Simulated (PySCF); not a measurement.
## Run report: Si₇H₁₂S₄Cl₂O₂F₂, NMR shielding calculation

Si₇H₁₂S₄Cl₂O₂F₂, SMILES F[Si](F)(S[SiH2]O[SiH3])S[Si@H](O[SiH3])S[Si@H](Cl)S[SiH2]Cl, computed with GIAO CAM-B3LYP/6-31G* NMR shielding, non-relativistic, gas phase (PySCF 2.14.0).

The geometry comes from this level: GFN2-xTB. Figures and captions count atoms from 1; the log counts them from 0 in places.

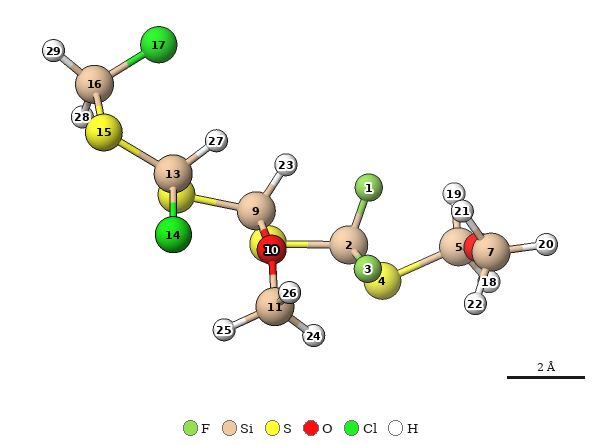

*The input geometry (ball-and-stick view, seen at a tilt; atoms are numbered from 1 in the order of the input).*

### Input file
```
{"job": {"xc": "CAM-B3LYP", "basis": "6-31G*", "kind": "nmr", "pop": false}, "charge": 0, "multiplicity": 1}
F      1.533368     1.789764     0.665337
Si     1.845362     1.113165    -0.756353
F      2.204687    -0.347267    -0.197787
S      3.441927     1.978540    -1.789573
Si     4.696306     2.544546    -0.102105
O      4.761825     1.338485     0.940236
Si     4.694575    -0.017778     1.860729
S      0.085426     1.104157    -1.914100
Si    -1.064241     0.005020    -0.488260
O     -0.551205    -1.500689    -0.359327
Si     0.027257    -2.928376    -0.950681
S     -3.052296     0.035547    -1.241675
Si    -3.899344    -1.355573     0.159059
Cl    -3.467486    -3.250230    -0.284890
S     -6.020701    -1.139716     0.123517
Si    -6.363518     0.997582    -0.065449
Cl    -5.326165     1.989982     1.326892
H      5.991717     2.731582    -0.721814
H      4.066890     3.676600     0.552176
H      5.817811     0.148097     2.779900
H      3.401021     0.012018     2.532973
H      4.863984    -1.144627     0.949251
H     -1.018363     0.556700     0.848689
H      1.419960    -2.693918    -1.313731
H     -0.792387    -3.272760    -2.108486
H     -0.160743    -3.800817     0.202179
H     -3.412857    -1.027512     1.485626
H     -5.954230     1.411008    -1.392972
H     -7.788488     1.074424     0.199496
```

The first line tells a small driver script what to run in PySCF; the rest is the geometry in Å.

Run on 1 CPU thread, shared host.

Launch command:
```bash
OMP_NUM_THREADS=1 python <driver script> task.json out
```

### Output
```
coarse grid: 32896 points
cycle   1  E = -4897.1756771139  dE =  2.383e+00  |g| = 1.369e+00  |ddm| = 5.364e+00
cycle   2  E = -4897.0078326579  dE =  1.678e-01  |g| = 1.754e+00  |ddm| = 2.695e+00
cycle   3  E = -4897.5669054061  dE = -5.591e-01  |g| = 1.551e-01  |ddm| = 1.472e+00
cycle   4  E = -4897.5726236610  dE = -5.718e-03  |g| = 5.550e-02  |ddm| = 2.535e-01
cycle   5  E = -4897.5734677323  dE = -8.441e-04  |g| = 1.392e-02  |ddm| = 7.793e-02
cycle   6  E = -4897.5735079356  dE = -4.020e-05  |g| = 4.228e-03  |ddm| = 1.634e-02
cycle   7  E = -4897.5735118164  dE = -3.881e-06  |g| = 1.099e-03  |ddm| = 5.429e-03
final grid: 264048 points
cycle   8  E = -4897.3007449476  dE = -8.976e-06  |g| = 3.360e-03  |ddm| = 1.862e-02
cycle   9  E = -4897.3007449028  dE =  4.480e-08  |g| = 3.738e-03  |ddm| = 6.439e-03
cycle  10  E = -4897.3007473266  dE = -2.424e-06  |g| = 3.426e-04  |ddm| = 3.103e-03
cycle  11  E = -4897.3007473535  dE = -2.683e-08  |g| = 7.742e-05  |ddm| = 4.851e-04
cycle  12  E = -4897.3007473553  dE = -1.863e-09  |g| = 3.113e-05  |ddm| = 1.636e-04
cycle  13  E = -4897.3007473556  dE = -2.201e-10  |g| = 1.109e-05  |ddm| = 4.664e-05
```

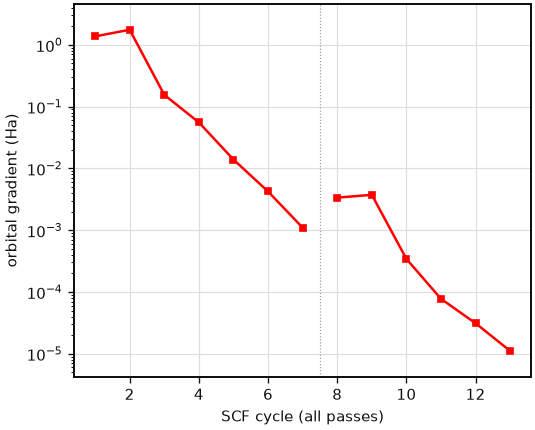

*Convergence of the self-consistent field: orbital gradient against the SCF cycle. The dotted line marks the change from a coarse to the final integration grid.*

The first 7 cycles use a coarse grid, the final grid takes over at cycle 8, and the field converges after 13 cycles in all.

```
converged SCF energy = -4897.3007473556

GIAO shielding tensors (ppm)
atom      isotropic    diamagn.    paramagn.     s11        s22        s33       span
  0 F      304.596     478.014    -173.418    245.126    308.892    359.770    114.644
  1 Si     393.225     886.775    -493.550    344.645    374.169    460.860    116.215
  2 F      298.222     480.850    -182.628    247.726    293.800    353.141    105.415
  3 S      696.623    1062.726    -366.104    580.681    692.796    816.391    235.710
  4 Si     424.538     880.610    -456.072    395.667    409.338    468.609     72.942
  5 O      305.740     396.217     -90.477    239.740    308.767    368.713    128.973
  6 Si     429.683     880.764    -451.081    402.764    408.236    478.048     75.285
  7 S      673.896    1065.762    -391.866    570.414    664.352    786.923    216.509
  8 Si     404.998     888.854    -483.856    371.216    413.939    429.838     58.622
  9 O      270.679     402.649    -131.969    214.164    287.660    310.214     96.050
 10 Si     428.073     885.575    -457.502    400.585    410.381    473.252     72.667
 11 S      664.446    1065.688    -401.243    578.265    672.990    742.083    163.818
 12 Si     376.234     880.831    -504.597    331.489    385.947    411.264     79.775
 13 Cl     910.588    1149.581    -238.993    843.962    905.542    982.259    138.298
 14 S      687.943    1057.449    -369.506    586.641    695.974    781.214    194.573
 15 Si     402.449     878.734    -476.285    362.202    408.607    436.538     74.336
 16 Cl     975.821    1151.369    -175.548    901.502    973.309   1052.653    151.151
 17 H       26.948      25.865       1.083     22.273     24.658     33.913     11.640
 18 H       26.680      30.331      -3.651     23.011     24.948     32.083      9.072
 19 H       27.269      26.834       0.435     23.206     25.364     33.236     10.029
 20 H       27.197      35.180      -7.982     23.116     27.738     30.738      7.621
 21 H       27.173      32.010      -4.837     23.917     26.269     31.332      7.416
 22 H       26.425      39.842     -13.417     21.133     28.299     29.845      8.712
 23 H       27.092      34.446      -7.355     21.835     28.219     31.221      9.387
 24 H       27.011      32.562      -5.551     23.061     26.572     31.399      8.339
 25 H       27.265      33.125      -5.860     23.377     25.896     32.522      9.145
 26 H       26.337      35.245      -8.908     23.343     26.094     29.575      6.232
 27 H       26.647      30.967      -4.319     23.179     25.500     31.263      8.084
 28 H       27.019      24.322       2.697     22.028     24.876     34.152     12.124
```

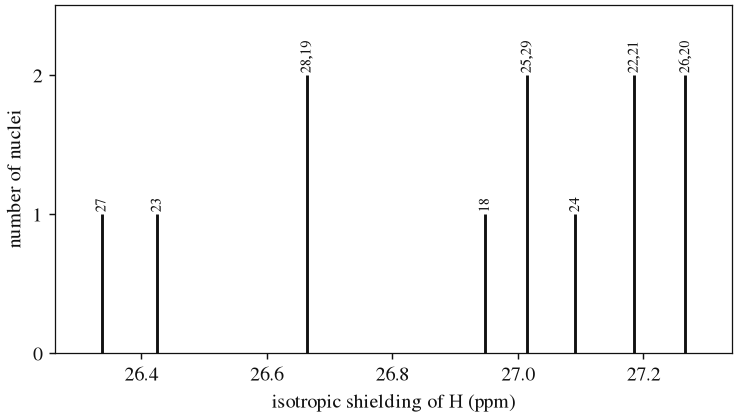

*Isotropic shieldings of the hydrogen nuclei in this fixed geometry, labelled by atom number; shielding grows to the right, so chemical shift grows to the left.*

The least shielded is H27 (26.3 ppm), the most shielded H20 (27.3 ppm).

### Results in brief

```csv
quantity,value
outcome,converged
total energy,−4897.300747 hartree
HOMO,−9.01 eV
LUMO,0.44 eV
dipole moment,2.28 D
"isotropic shielding, F",298.2 to 304.6 ppm
"isotropic shielding, Si",376.2 to 429.7 ppm
"isotropic shielding, S",664.4 to 696.6 ppm
"isotropic shielding, O",270.7 to 305.7 ppm
"isotropic shielding, Cl",910.6 to 975.8 ppm
wall time,5.7 min
peak memory,2.9 GiB
```

Hardware: one thread of Intel Xeon Platinum 8375C. The machine was shared with other jobs.
